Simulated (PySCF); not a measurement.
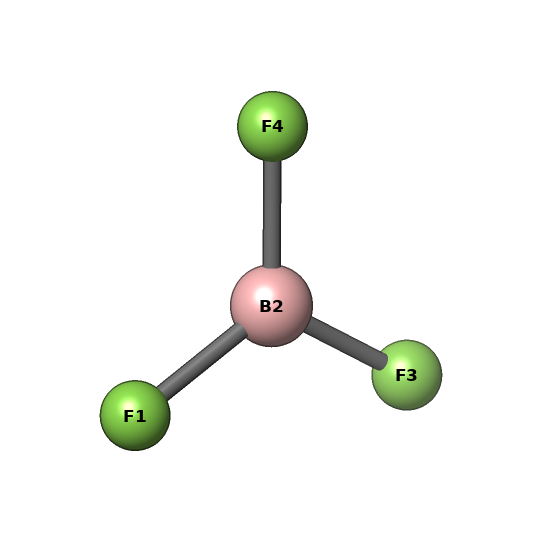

Atoms carry their numbers in the input. Computed geometry: PBE0-D3(BJ)/def2-SVP optimisation. No frequency run is at hand to confirm it as a minimum.

Estimate the angles F1–B2–F3.

```csv
angle,degrees
F1–B2–F3,120.0
```

The PBE0-D3(BJ)/def2-SVP geometry optimisation behind this (4 atoms in its input) took 6.7 s of wall time on one thread of Arm Neoverse V1, with a peak memory of 0.26 GiB. The host was shared with other jobs, which can slow a run.
